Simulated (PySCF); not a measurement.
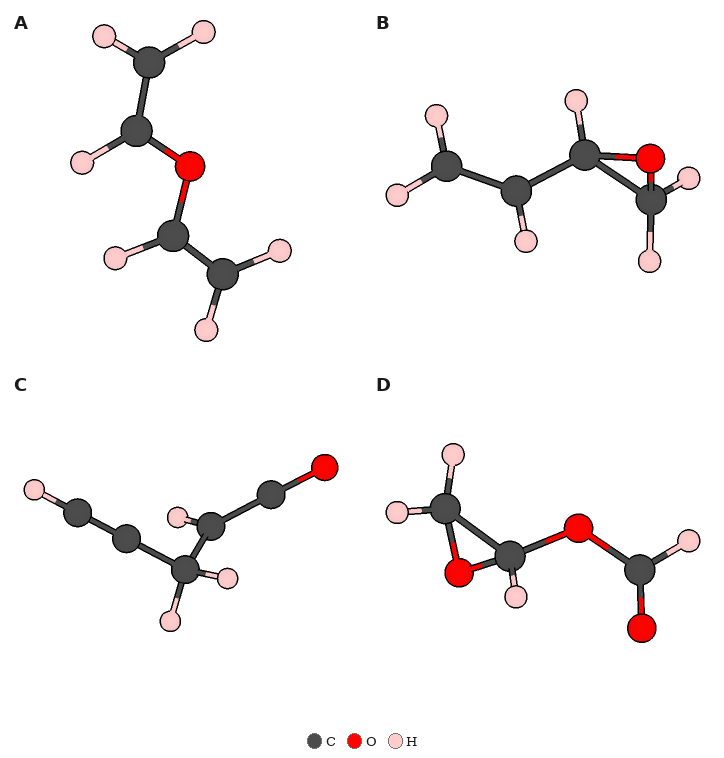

Figure drawn from computed geometries.

```xyz
11
charge 0, multiplicity 1
C    -2.0657    0.4188   -1.0753
C    -1.0861   -0.2247   -0.4440
O     0.0574    0.3904   -0.0649
C     1.0076   -0.3291    0.5747
C     2.1553    0.2101    0.9801
H    -1.9829    1.4805   -1.3153
H    -2.9684   -0.1216   -1.3588
H    -1.1463   -1.2913   -0.1916
H     0.7626   -1.3872    0.7335
H     2.3762    1.2657    0.8108
H     2.8903   -0.4117    1.4905
```

Which picture belongs to the input above?

A. The file holds C4H6O, `C=COC=C`.

Time and hardware: 4 timed runs behind this (inputs of 10 to 11 atoms) took 7.2 to 38 s of wall time each, on one thread (processor not recorded).
